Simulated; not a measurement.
Si$_{2}$N$_{4}$: single-point calculation

- system: Si$_{2}$N$_{4}$
- method: RKS SVWN5/LANL2DZ

The geometry comes from this level: r2SCAN-D4/def2-SVP.

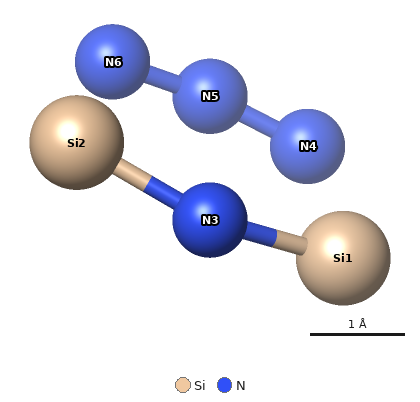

Fig. 1: The input geometry (ball-and-stick view, seen at an oblique angle; atoms are numbered from 1 in the order of the input). Bond lengths as drawn: N–N 1.18 Å and N–Si 1.66 Å.

### Input
```yaml
crystal:
  periodic: [false, false, false]
  atoms:
    - {symbol: Si, position_ang: [-1.844341, 0.270728, -0.201980]}
    - {symbol: Si, position_ang: [0.630308, -1.764400, -0.073950]}
    - {symbol: N, position_ang: [-0.866634, -1.066216, -0.196949]}
    - {symbol: N, position_ang: [-0.246096, 1.555330, 0.102892]}
    - {symbol: N, position_ang: [0.762473, 0.938083, 0.173292]}
    - {symbol: N, position_ang: [1.564291, 0.066475, 0.196704]}
basis:
  gaussian: {orbitals: LANL2DZ}
hamiltonian: {xc: {name: SVWN5}}
output: {forces: true}
```

Machine: 2 threads of Arm Neoverse V2, 23 GiB of memory available, shared host.

Command:
```bash
dft run in.yaml --threads 2 --pin off --events-out ev --progress --plain --max-ram 4352MiB
```

### What the program printed
```
Error: [file] can't be read: No such file or directory (os error 2)
```

### Outcome

| quantity | value |
| --- | --- |
| outcome | refused by the program |

### What went wrong

A setting was made wrong on purpose: basis. The program refused the input: “[file] can't be read: No such file or directory (os error 2)”

Time and hardware: the run behind this (6 atoms in its input) lasted 0.05 s of wall time on 2 threads of Arm Neoverse V2. The machine was shared, and the program was a development build.
